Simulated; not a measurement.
# 1T-PtSe₂ monolayer: electron bands in an electric field

1T-PtSe₂ monolayer, a = 3.707 Å in the plane. Computed with PBE (a plane-wave cutoff of 420 eV and 12 × 12 × 1 k-points). The field stands at right angles to the layer. Each panel has its zero at its own valence-band top.

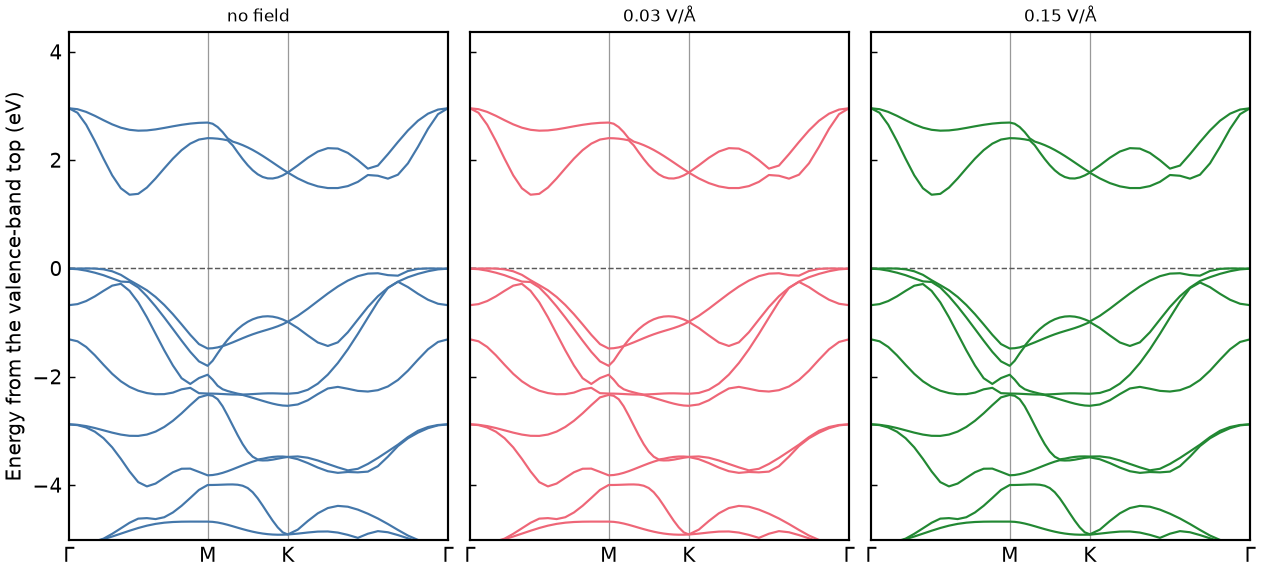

| field | gap on the path (eV) | smallest vertical gap (eV) | valence top | conduction bottom |
| --- | --- | --- | --- | --- |
| no field | 1.36 | 1.58 | between Γ and K (about 12 % of the way from Γ) | between Γ and M (about 44 % of the way from Γ) |
| 0.03 V/Å | 1.36 | 1.58 | between Γ and K (about 12 % of the way from Γ) | between Γ and M (about 44 % of the way from Γ) |
| 0.15 V/Å | 1.36 | 1.58 | between Γ and K (about 12 % of the way from Γ) | between Γ and M (about 44 % of the way from Γ) |

The gap on this path changes by less than 0.01 eV. Gaps from PBE tend to fall short of measured ones, often by a third or more. Spin–orbit coupling is left out.

Wall times of the underlying runs (PBE-D3(BJ), PtSe2, 3 atoms, k-mesh 12×12×1, cutoff 420 eV), all on 4 threads of AMD EPYC 7R13 (Zen 3), shared host:

| run | runs | wall time |
| --- | --- | --- |
| SCF, bands and DOS | 1 | 11 s |
| SCF and bands | 2 | 5.2 to 5.7 s each |
